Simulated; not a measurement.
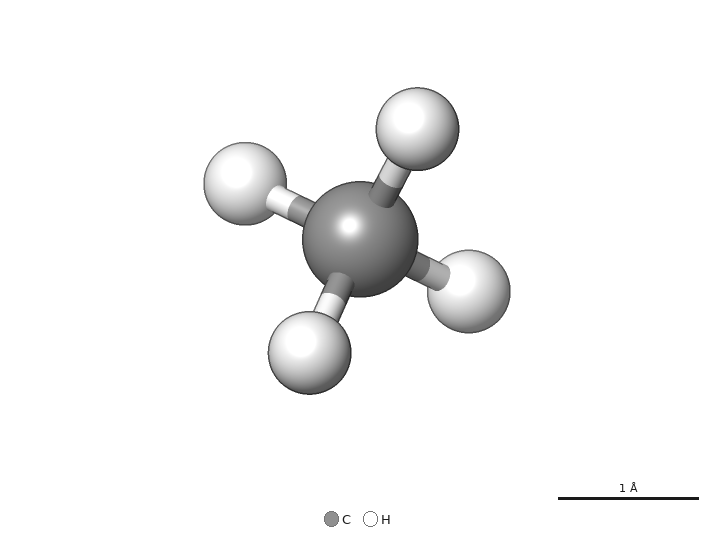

A ball-and-stick model of a molecule. Every bond is drawn as one stick, whatever its order.

Computed geometry: PBE0-D4/def2-TZVP optimisation.

Describe the molecule.

Formula CH₄. This geometry has Td symmetry. Coordination: 1 C tetrahedral.

The parts below concern this one geometry. Atoms keep their numbers from picture to picture.

Vibrations

Harmonic vibrations computed with RKS PBE0-D4/def2-TZVP at a stationary point of the same level.

List the wavenumbers.

9 modes: 1326, 1326, 1326, 1551, 1551, 3047, 3168, 3168, 3168 cm⁻¹.

Electronic properties

Method: CCSD(T)/CBS estimate, frozen core: CCSD(T) correlation extrapolated from def2-TZVPP and def2-QZVPP.

Give the T1 diagnostic at this level.

0.007.

Charges

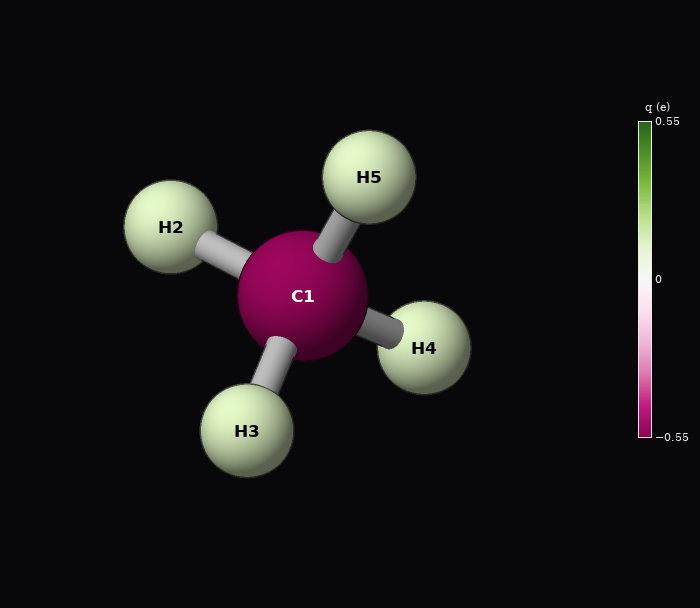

Atoms are coloured by their Mulliken charges. Properties computed with RKS PBE0-D4/def2-TZVP.

List the Mulliken charges.

```csv
atom,value (e)
C1,−0.53
H2,0.13
H3,0.13
H4,0.13
H5,0.13
```

Mulliken values depend strongly on the basis set and can even reverse the polarity of a bond.

Wall-clock times with 5 atoms in the input, where recorded: PBE0-D4/def2-TZVP relaxation, 0.55 s; PBE0-D4/def2-TZVP vibrational analysis, 1.6 s. They ran on 8 threads of Arm Neoverse V1. The times give a sense of scale, and aren't a controlled comparison. The hosts were shared, so the times are rough. The program was a development build.
